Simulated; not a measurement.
Molecular dynamics, with input and output: GePH4OF3 (part 1 of 5)

GePH4OF3, computed with RHF/def2-SVP.

It belongs to a series of runs on one base structure; here: dynamics from the highest image of the converged band.

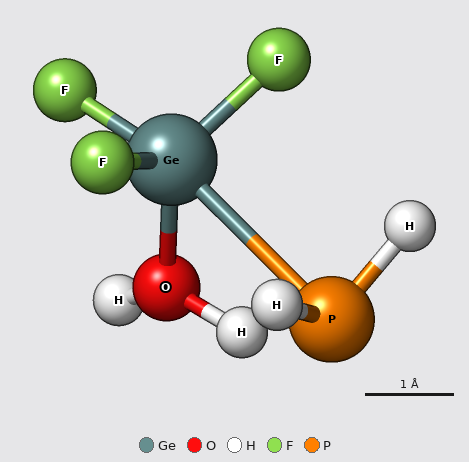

Figure 1. The input geometry (ball-and-stick view, seen at a tilt). Sticks mark near contacts. Bond lengths as drawn: F–Ge 1.70 to 1.71 Å, Ge–O 1.83 Å, Ge–P 2.75 Å, H–O 0.96 to 1.21 Å and H–P 1.40 Å.

**Summary**

```json
{"quantity": "outcome", "value": "finished"}
{"quantity": "mean temperature over the second half", "value": "2249 K"}
{"quantity": "trajectory", "value": "200 steps, 100 fs"}
{"quantity": "ensemble", "value": "nve"}
{"quantity": "temperature in the input", "value": "300.0 K"}
{"quantity": "time step", "value": "0.5 fs"}
{"quantity": "potential energy (last step)", "value": "−75947.9029 eV"}
{"quantity": "mean-field energy (last step)", "value": "−75947.9029 eV"}
{"quantity": "largest force (length of the vector) (last step)", "value": "3.454 eV/Å"}
{"quantity": "hardware", "value": "2 threads of Intel Xeon (Granite Rapids), 32 GiB of memory available, shared host"}
{"quantity": "wall time", "value": "5 min (CPU time 9.5 min)"}
{"quantity": "peak memory", "value": "0.34 GiB"}
```

So short a trajectory is not equilibrated.

**Input file**
```yaml
crystal:
  periodic: [false, false, false]
  atoms:
    - { symbol: Ge, position_ang: [0.041526, -0.288179, 0.05493] }
    - { symbol: O, position_ang: [-0.092189, -0.181933, 1.878585] }
    - { symbol: H, position_ang: [-0.557462, 0.466065, 2.403915] }
    - { symbol: F, position_ang: [1.452878, 0.245579, -0.727025] }
    - { symbol: F, position_ang: [-0.902756, 1.12606, -0.161183] }
    - { symbol: F, position_ang: [-0.951955, -1.373432, -0.795679] }
    - { symbol: P, position_ang: [1.43286, -2.40071, 1.146428] }
    - { symbol: H, position_ang: [0.687665, -3.191936, 0.263739] }
    - { symbol: H, position_ang: [2.492187, -1.969802, 0.338535] }
    - { symbol: H, position_ang: [0.578847, -1.185911, 1.971356] }
basis:
  gaussian: { orbitals: def2-SVP }
hamiltonian:
  xc: hf
md:
  timestep: 0.5
  n_steps: 200
  ensemble: nve
  temperature: 300.0
  initial_velocities: maxwell_boltzmann
  seed: 9986
```

Launch command:
```bash
dft run input.yaml --threads 2 --pin off --max-ram 3072MiB --backend cpu --events-out ev --progress --plain --runs-dir out
```

**What the program printed**
```
Engine: dft, x86_64-unknown-linux-gnu
Functional definition: HF
  exchange = exact_x
  correlation = 0
1292 factors; integrals over basis functions are off by at most 5.0e-4 eV
mean field evaluation 1: about -75941.7627 eV, gradient 4.8e1 eV
mean field evaluation 2: about -75941.8241 eV, gradient 4.8e1 eV
mean field evaluation 4: about -75946.0306 eV, gradient 2.9e0 eV
mean field evaluation 8: about -75946.0789 eV, gradient 1.1e-1 eV
mean field -75946.07899335 eV, -2790.9669249044 hartree, gradient 2.5e-5 eV, S^2 0.000000; 0 other end points of the search recorded, 0 dependent functions left out
the calculation of the forces begins
reference -75946.07899335 eV, -2790.9669249044 hartree; 43, 43 occupied and 83, 83 virtual orbitals, 1292 factors
md step     0: t =     0.00 fs  T =   300.0 K  F+E_penalty+E_count = -75946.07899335 eV  E_kin = 0.310224 eV  conserved = -75945.76876935 eV  (35 SCF iters)
these checks for a lower state are left out or cut short: starts, cluster_reference, orbital_swaps, neighbouring_geometries, increment
1292 factors; integrals over basis functions are off by at most 5.0e-4 eV
mean field evaluation 16: about -75946.0773 eV, gradient 3.8e-4 eV
mean field -75946.07725688 eV, -2790.9668610904 hartree, gradient 4.8e-5 eV, S^2 0.000000; 0 other end points of the search recorded, 0 dependent functions left out
the calculation of the forces begins
reference -75946.07725688 eV, -2790.9668610904 hartree; 43, 43 occupied and 83, 83 virtual orbitals, 1292 factors
md step     1: t =     0.50 fs  T =   298.4 K  F+E_penalty+E_count = -75946.07725688 eV  E_kin = 0.308526 eV  conserved = -75945.76873041 eV  (37 SCF iters)
[... from here on the SCF iterations and repeated set-up lines of each step are left out, up to the last step ...]
md step     2: t =     1.00 fs  T =   294.0 K  F+E_penalty+E_count = -75946.07262766 eV  E_kin = 0.303988 eV  conserved = -75945.76863972 eV  (37 SCF iters)
md step     3: t =     1.50 fs  T =   288.1 K  F+E_penalty+E_count = -75946.06649027 eV  E_kin = 0.297952 eV  conserved = -75945.76853780 eV  (38 SCF iters)
md step     4: t =     2.00 fs  T =   282.3 K  F+E_penalty+E_count = -75946.06040937 eV  E_kin = 0.291941 eV  conserved = -75945.76846837 eV  (38 SCF iters)
md step     5: t =     2.50 fs  T =   277.6 K  F+E_penalty+E_count = -75946.05546794 eV  E_kin = 0.287016 eV  conserved = -75945.76845161 eV  (38 SCF iters)
md step     6: t =     3.00 fs  T =   274.1 K  F+E_penalty+E_count = -75946.05195824 eV  E_kin = 0.283485 eV  conserved = -75945.76847310 eV  (38 SCF iters)
md step     7: t =     3.50 fs  T =   271.8 K  F+E_penalty+E_count = -75946.04958590 eV  E_kin = 0.281087 eV  conserved = -75945.76849883 eV  (38 SCF iters)
md step     8: t =     4.00 fs  T =   270.3 K  F+E_penalty+E_count = -75946.04798833 eV  E_kin = 0.279491 eV  conserved = -75945.76849724 eV  (38 SCF iters)
md step     9: t =     4.50 fs  T =   269.6 K  F+E_penalty+E_count = -75946.04721347 eV  E_kin = 0.278756 eV  conserved = -75945.76845750 eV  (38 SCF iters)
md step    10: t =     5.00 fs  T =   270.3 K  F+E_penalty+E_count = -75946.04790075 eV  E_kin = 0.279513 eV  conserved = -75945.76838813 eV  (37 SCF iters)
md step    11: t =     5.50 fs  T =   273.5 K  F+E_penalty+E_count = -75946.05115821 eV  E_kin = 0.282850 eV  conserved = -75945.76830786 eV  (38 SCF iters)
md step    12: t =     6.00 fs  T =   280.5 K  F+E_penalty+E_count = -75946.05828389 eV  E_kin = 0.290051 eV  conserved = -75945.76823326 eV  (36 SCF iters)
md step    13: t =     6.50 fs  T =   292.4 K  F+E_penalty+E_count = -75946.07051131 eV  E_kin = 0.302337 eV  conserved = -75945.76817391 eV  (36 SCF iters)
md step    14: t =     7.00 fs  T =   310.2 K  F+E_penalty+E_count = -75946.08887498 eV  E_kin = 0.320743 eV  conserved = -75945.76813219 eV  (36 SCF iters)
md step    15: t =     7.50 fs  T =   334.7 K  F+E_penalty+E_count = -75946.11419059 eV  E_kin = 0.346077 eV  conserved = -75945.76811361 eV  (36 SCF iters)
md step    16: t =     8.00 fs  T =   366.4 K  F+E_penalty+E_count = -75946.14701925 eV  E_kin = 0.378880 eV  conserved = -75945.76813877 eV  (36 SCF iters)
md step    17: t =     8.50 fs  T =   405.3 K  F+E_penalty+E_count = -75946.18740894 eV  E_kin = 0.419149 eV  conserved = -75945.76825989 eV  (36 SCF iters)
md step    18: t =     9.00 fs  T =   450.3 K  F+E_penalty+E_count = -75946.23417944 eV  E_kin = 0.465618 eV  conserved = -75945.76856097 eV  (59 SCF iters)
md step    19: t =     9.50 fs  T =   497.6 K  F+E_penalty+E_count = -75946.28373376 eV  E_kin = 0.514602 eV  conserved = -75945.76913143 eV  (36 SCF iters)
md step    20: t =    10.00 fs  T =   540.5 K  F+E_penalty+E_count = -75946.32885930 eV  E_kin = 0.558877 eV  conserved = -75945.76998266 eV  (36 SCF iters)
md step    21: t =    10.50 fs  T =   568.4 K  F+E_penalty+E_count = -75946.35872224 eV  E_kin = 0.587781 eV  conserved = -75945.77094127 eV  (36 SCF iters)
md step    22: t =    11.00 fs  T =   570.6 K  F+E_penalty+E_count = -75946.36161872 eV  E_kin = 0.590033 eV  conserved = -75945.77158532 eV  (35 SCF iters)
md step    23: t =    11.50 fs  T =   541.4 K  F+E_penalty+E_count = -75946.33124136 eV  E_kin = 0.559880 eV  conserved = -75945.77136184 eV  (36 SCF iters)
md step    24: t =    12.00 fs  T =   487.9 K  F+E_penalty+E_count = -75946.27448609 eV  E_kin = 0.504514 eV  conserved = -75945.76997244 eV  (36 SCF iters)
md step    25: t =    12.50 fs  T =   432.4 K  F+E_penalty+E_count = -75946.21504425 eV  E_kin = 0.447187 eV  conserved = -75945.76785735 eV  (35 SCF iters)
md step    26: t =    13.00 fs  T =   406.1 K  F+E_penalty+E_count = -75946.18612554 eV  E_kin = 0.419905 eV  conserved = -75945.76622093 eV  (36 SCF iters)
md step    27: t =    13.50 fs  T =   431.7 K  F+E_penalty+E_count = -75946.21264168 eV  E_kin = 0.446448 eV  conserved = -75945.76619349 eV  (36 SCF iters)
md step    28: t =    14.00 fs  T =   509.8 K  F+E_penalty+E_count = -75946.29498845 eV  E_kin = 0.527187 eV  conserved = -75945.76780131 eV  (36 SCF iters)
md step    29: t =    14.50 fs  T =   617.6 K  F+E_penalty+E_count = -75946.40863052 eV  E_kin = 0.638658 eV  conserved = -75945.76997239 eV  (36 SCF iters)
md step    30: t =    15.00 fs  T =   723.3 K  F+E_penalty+E_count = -75946.51947996 eV  E_kin = 0.747935 eV  conserved = -75945.77154494 eV  (36 SCF iters)
md step    31: t =    15.50 fs  T =   801.9 K  F+E_penalty+E_count = -75946.60123403 eV  E_kin = 0.829182 eV  conserved = -75945.77205170 eV  (36 SCF iters)
md step    32: t =    16.00 fs  T =   842.8 K  F+E_penalty+E_count = -75946.64322962 eV  E_kin = 0.871548 eV  conserved = -75945.77168187 eV  (36 SCF iters)
md step    33: t =    16.50 fs  T =   848.8 K  F+E_penalty+E_count = -75946.64854798 eV  E_kin = 0.877691 eV  conserved = -75945.77085738 eV  (36 SCF iters)
md step    34: t =    17.00 fs  T =   829.9 K  F+E_penalty+E_count = -75946.62810470 eV  E_kin = 0.858176 eV  conserved = -75945.76992830 eV  (36 SCF iters)
md step    35: t =    17.50 fs  T =   799.0 K  F+E_penalty+E_count = -75946.59530172 eV  E_kin = 0.826205 eV  conserved = -75945.76909657 eV  (36 SCF iters)
md step    36: t =    18.00 fs  T =   768.1 K  F+E_penalty+E_count = -75946.56268677 eV  E_kin = 0.794235 eV  conserved = -75945.76845137 eV  (36 SCF iters)
md step    37: t =    18.50 fs  T =   746.9 K  F+E_penalty+E_count = -75946.54031607 eV  E_kin = 0.772303 eV  conserved = -75945.76801321 eV  (36 SCF iters)
md step    38: t =    19.00 fs  T =   742.2 K  F+E_penalty+E_count = -75946.53521538 eV  E_kin = 0.767448 eV  conserved = -75945.76776783 eV  (36 SCF iters)
md step    39: t =    19.50 fs  T =   758.0 K  F+E_penalty+E_count = -75946.55147309 eV  E_kin = 0.783786 eV  conserved = -75945.76768683 eV  (36 SCF iters)
md step    40: t =    20.00 fs  T =   795.7 K  F+E_penalty+E_count = -75946.59059310 eV  E_kin = 0.822840 eV  conserved = -75945.76775314 eV  (36 SCF iters)
md step    41: t =    20.50 fs  T =   854.6 K  F+E_penalty+E_count = -75946.65172235 eV  E_kin = 0.883745 eV  conserved = -75945.76797762 eV  (35 SCF iters)
md step    42: t =    21.00 fs  T =   931.4 K  F+E_penalty+E_count = -75946.73150443 eV  E_kin = 0.963109 eV  conserved = -75945.76839559 eV  (35 SCF iters)
md step    43: t =    21.50 fs  T =  1019.8 K  F+E_penalty+E_count = -75946.82359883 eV  E_kin = 1.054556 eV  conserved = -75945.76904287 eV  (36 SCF iters)
md step    44: t =    22.00 fs  T =  1110.5 K  F+E_penalty+E_count = -75946.91822913 eV  E_kin = 1.148310 eV  conserved = -75945.76991891 eV  (35 SCF iters)
md step    45: t =    22.50 fs  T =  1190.9 K  F+E_penalty+E_count = -75947.00236789 eV  E_kin = 1.231436 eV  conserved = -75945.77093230 eV  (34 SCF iters)
md step    46: t =    23.00 fs  T =  1247.0 K  F+E_penalty+E_count = -75947.06134070 eV  E_kin = 1.289488 eV  conserved = -75945.77185293 eV  (34 SCF iters)
md step    47: t =    23.50 fs  T =  1267.0 K  F+E_penalty+E_count = -75947.08252690 eV  E_kin = 1.310225 eV  conserved = -75945.77230223 eV  (35 SCF iters)
md step    48: t =    24.00 fs  T =  1246.8 K  F+E_penalty+E_count = -75947.06111080 eV  E_kin = 1.289246 eV  conserved = -75945.77186431 eV  (34 SCF iters)
md step    49: t =    24.50 fs  T =  1194.9 K  F+E_penalty+E_count = -75947.00596954 eV  E_kin = 1.235582 eV  conserved = -75945.77038705 eV  (35 SCF iters)
md step    50: t =    25.00 fs  T =  1134.3 K  F+E_penalty+E_count = -75946.94123877 eV  E_kin = 1.172909 eV  conserved = -75945.76833006 eV  (35 SCF iters)
md step    51: t =    25.50 fs  T =  1094.8 K  F+E_penalty+E_count = -75946.89883233 eV  E_kin = 1.132088 eV  conserved = -75945.76674405 eV  (35 SCF iters)
md step    52: t =    26.00 fs  T =  1098.8 K  F+E_penalty+E_count = -75946.90280943 eV  E_kin = 1.136219 eV  conserved = -75945.76659031 eV  (58 SCF iters)
md step    53: t =    26.50 fs  T =  1148.4 K  F+E_penalty+E_count = -75946.95549183 eV  E_kin = 1.187575 eV  conserved = -75945.76791688 eV  (36 SCF iters)
md step    54: t =    27.00 fs  T =  1225.1 K  F+E_penalty+E_count = -75947.03672015 eV  E_kin = 1.266887 eV  conserved = -75945.76983302 eV  (36 SCF iters)
md step    55: t =    27.50 fs  T =  1301.0 K  F+E_penalty+E_count = -75947.11663499 eV  E_kin = 1.345333 eV  conserved = -75945.77130189 eV  (34 SCF iters)
md step    56: t =    28.00 fs  T =  1353.1 K  F+E_penalty+E_count = -75947.17107292 eV  E_kin = 1.399242 eV  conserved = -75945.77183089 eV  (34 SCF iters)
md step    57: t =    28.50 fs  T =  1371.3 K  F+E_penalty+E_count = -75947.18956722 eV  E_kin = 1.418045 eV  conserved = -75945.77152251 eV  (34 SCF iters)
md step    58: t =    29.00 fs  T =  1357.6 K  F+E_penalty+E_count = -75947.17460818 eV  E_kin = 1.403860 eV  conserved = -75945.77074778 eV  (34 SCF iters)
md step    59: t =    29.50 fs  T =  1321.6 K  F+E_penalty+E_count = -75947.13649132 eV  E_kin = 1.366633 eV  conserved = -75945.76985874 eV  (34 SCF iters)
md step    60: t =    30.00 fs  T =  1275.5 K  F+E_penalty+E_count = -75947.08801511 eV  E_kin = 1.318940 eV  conserved = -75945.76907547 eV  (34 SCF iters)
md step    61: t =    30.50 fs  T =  1230.5 K  F+E_penalty+E_count = -75947.04093962 eV  E_kin = 1.272450 eV  conserved = -75945.76848981 eV  (36 SCF iters)
md step    62: t =    31.00 fs  T =  1195.5 K  F+E_penalty+E_count = -75947.00433527 eV  E_kin = 1.236225 eV  conserved = -75945.76811019 eV  (35 SCF iters)
md step    63: t =    31.50 fs  T =  1176.3 K  F+E_penalty+E_count = -75946.98426305 eV  E_kin = 1.216362 eV  conserved = -75945.76790089 eV  (35 SCF iters)
md step    64: t =    32.00 fs  T =  1176.3 K  F+E_penalty+E_count = -75946.98418926 eV  E_kin = 1.216375 eV  conserved = -75945.76781386 eV  (35 SCF iters)
md step    65: t =    32.50 fs  T =  1197.0 K  F+E_penalty+E_count = -75947.00564567 eV  E_kin = 1.237834 eV  conserved = -75945.76781178 eV  (35 SCF iters)
md step    66: t =    33.00 fs  T =  1238.7 K  F+E_penalty+E_count = -75947.04875503 eV  E_kin = 1.280868 eV  conserved = -75945.76788697 eV  (35 SCF iters)
md step    67: t =    33.50 fs  T =  1300.0 K  F+E_penalty+E_count = -75947.11233052 eV  E_kin = 1.344264 eV  conserved = -75945.76806687 eV  (35 SCF iters)
md step    68: t =    34.00 fs  T =  1378.1 K  F+E_penalty+E_count = -75947.19345343 eV  E_kin = 1.425050 eV  conserved = -75945.76840388 eV  (35 SCF iters)
md step    69: t =    34.50 fs  T =  1467.8 K  F+E_penalty+E_count = -75947.28672750 eV  E_kin = 1.517787 eV  conserved = -75945.76894016 eV  (35 SCF iters)
md step    70: t =    35.00 fs  T =  1560.9 K  F+E_penalty+E_count = -75947.38372798 eV  E_kin = 1.614059 eV  conserved = -75945.76966939 eV  (35 SCF iters)
md step    71: t =    35.50 fs  T =  1646.6 K  F+E_penalty+E_count = -75947.47323683 eV  E_kin = 1.702731 eV  conserved = -75945.77050621 eV  (35 SCF iters)
md step    72: t =    36.00 fs  T =  1713.0 K  F+E_penalty+E_count = -75947.54269850 eV  E_kin = 1.771422 eV  conserved = -75945.77127654 eV  (39 SCF iters)
md step    73: t =    36.50 fs  T =  1749.7 K  F+E_penalty+E_count = -75947.58103649 eV  E_kin = 1.809316 eV  conserved = -75945.77172058 eV  (38 SCF iters)
md step    74: t =    37.00 fs  T =  1751.4 K  F+E_penalty+E_count = -75947.58265521 eV  E_kin = 1.811112 eV  conserved = -75945.77154346 eV  (39 SCF iters)
md step    75: t =    37.50 fs  T =  1722.4 K  F+E_penalty+E_count = -75947.55170935 eV  E_kin = 1.781144 eV  conserved = -75945.77056508 eV  (38 SCF iters)
md step    76: t =    38.00 fs  T =  1678.2 K  F+E_penalty+E_count = -75947.50432764 eV  E_kin = 1.735369 eV  conserved = -75945.76895909 eV  (38 SCF iters)
md step    77: t =    38.50 fs  T =  1642.1 K  F+E_penalty+E_count = -75947.46546329 eV  E_kin = 1.698087 eV  conserved = -75945.76737672 eV  (38 SCF iters)
md step    78: t =    39.00 fs  T =  1636.6 K  F+E_penalty+E_count = -75947.45899515 eV  E_kin = 1.692329 eV  conserved = -75945.76666650 eV  (38 SCF iters)
md step    79: t =    39.50 fs  T =  1671.2 K  F+E_penalty+E_count = -75947.49543324 eV  E_kin = 1.728188 eV  conserved = -75945.76724540 eV  (39 SCF iters)
md step    80: t =    40.00 fs  T =  1738.1 K  F+E_penalty+E_count = -75947.56601740 eV  E_kin = 1.797290 eV  conserved = -75945.76872761 eV  (39 SCF iters)
md step    81: t =    40.50 fs  T =  1816.1 K  F+E_penalty+E_count = -75947.64821697 eV  E_kin = 1.877955 eV  conserved = -75945.77026232 eV  (39 SCF iters)
md step    82: t =    41.00 fs  T =  1882.8 K  F+E_penalty+E_count = -75947.71809545 eV  E_kin = 1.946921 eV  conserved = -75945.77117466 eV  (39 SCF iters)
md step    83: t =    41.50 fs  T =  1923.6 K  F+E_penalty+E_count = -75947.76047374 eV  E_kin = 1.989176 eV  conserved = -75945.77129794 eV  (38 SCF iters)
md step    84: t =    42.00 fs  T =  1935.1 K  F+E_penalty+E_count = -75947.77189728 eV  E_kin = 2.001042 eV  conserved = -75945.77085574 eV  (36 SCF iters)
md step    85: t =    42.50 fs  T =  1922.1 K  F+E_penalty+E_count = -75947.75775846 eV  E_kin = 1.987582 eV  conserved = -75945.77017685 eV  (35 SCF iters)
md step    86: t =    43.00 fs  T =  1893.5 K  F+E_penalty+E_count = -75947.72755731 eV  E_kin = 1.958055 eV  conserved = -75945.76950238 eV  (35 SCF iters)
md step    87: t =    43.50 fs  T =  1858.9 K  F+E_penalty+E_count = -75947.69123100 eV  E_kin = 1.922296 eV  conserved = -75945.76893492 eV  (36 SCF iters)
md step    88: t =    44.00 fs  T =  1826.7 K  F+E_penalty+E_count = -75947.65742504 eV  E_kin = 1.888939 eV  conserved = -75945.76848624 eV  (36 SCF iters)
md step    89: t =    44.50 fs  T =  1803.6 K  F+E_penalty+E_count = -75947.63315704 eV  E_kin = 1.865019 eV  conserved = -75945.76813767 eV  (36 SCF iters)
md step    90: t =    45.00 fs  T =  1794.9 K  F+E_penalty+E_count = -75947.62397497 eV  E_kin = 1.856093 eV  conserved = -75945.76788187 eV  (36 SCF iters)
md step    91: t =    45.50 fs  T =  1804.7 K  F+E_penalty+E_count = -75947.63398394 eV  E_kin = 1.866251 eV  conserved = -75945.76773318 eV  (36 SCF iters)
md step    92: t =    46.00 fs  T =  1835.3 K  F+E_penalty+E_count = -75947.66557182 eV  E_kin = 1.897853 eV  conserved = -75945.76771898 eV  (36 SCF iters)
md step    93: t =    46.50 fs  T =  1886.8 K  F+E_penalty+E_count = -75947.71895960 eV  E_kin = 1.951094 eV  conserved = -75945.76786574 eV  (36 SCF iters)
md step    94: t =    47.00 fs  T =  1956.9 K  F+E_penalty+E_count = -75947.79179060 eV  E_kin = 2.023602 eV  conserved = -75945.76818827 eV  (36 SCF iters)
md step    95: t =    47.50 fs  T =  2040.7 K  F+E_penalty+E_count = -75947.87893227 eV  E_kin = 2.110248 eV  conserved = -75945.76868396 eV  (36 SCF iters)
md step    96: t =    48.00 fs  T =  2130.6 K  F+E_penalty+E_count = -75947.97258843 eV  E_kin = 2.203258 eV  conserved = -75945.76933037 eV  (36 SCF iters)
md step    97: t =    48.50 fs  T =  2217.1 K  F+E_penalty+E_count = -75948.06276146 eV  E_kin = 2.292680 eV  conserved = -75945.77008137 eV  (36 SCF iters)
md step    98: t =    49.00 fs  T =  2289.2 K  F+E_penalty+E_count = -75948.13811445 eV  E_kin = 2.367259 eV  conserved = -75945.77085535 eV  (33 SCF iters)
md step    99: t =    49.50 fs  T =  2336.3 K  F+E_penalty+E_count = -75948.18739777 eV  E_kin = 2.415888 eV  conserved = -75945.77150973 eV  (33 SCF iters)
md step   100: t =    50.00 fs  T =  2349.9 K  F+E_penalty+E_count = -75948.20178125 eV  E_kin = 2.429967 eV  conserved = -75945.77181426 eV  (34 SCF iters)
md step   101: t =    50.50 fs  T =  2327.6 K  F+E_penalty+E_count = -75948.17836146 eV  E_kin = 2.406876 eV  conserved = -75945.77148540 eV  (34 SCF iters)
md step   102: t =    51.00 fs  T =  2276.3 K  F+E_penalty+E_count = -75948.12418167 eV  E_kin = 2.353829 eV  conserved = -75945.77035301 eV  (34 SCF iters)
md step   103: t =    51.50 fs  T =  2214.1 K  F+E_penalty+E_count = -75948.05820629 eV  E_kin = 2.289569 eV  conserved = -75945.76863701 eV  (34 SCF iters)
md step   104: t =    52.00 fs  T =  2166.5 K  F+E_penalty+E_count = -75948.00743322 eV  E_kin = 2.240371 eV  conserved = -75945.76706189 eV  (33 SCF iters)
md step   105: t =    52.50 fs  T =  2156.0 K  F+E_penalty+E_count = -75947.99594047 eV  E_kin = 2.229449 eV  conserved = -75945.76649102 eV  (52 SCF iters)
md step   106: t =    53.00 fs  T =  2190.5 K  F+E_penalty+E_count = -75948.03235928 eV  E_kin = 2.265112 eV  conserved = -75945.76724701 eV  (33 SCF iters)
md step   107: t =    53.50 fs  T =  2259.4 K  F+E_penalty+E_count = -75948.10524461 eV  E_kin = 2.336417 eV  conserved = -75945.76882777 eV  (33 SCF iters)
md step   108: t =    54.00 fs  T =  2340.1 K  F+E_penalty+E_count = -75948.19023189 eV  E_kin = 2.419874 eV  conserved = -75945.77035760 eV  (33 SCF iters)
```
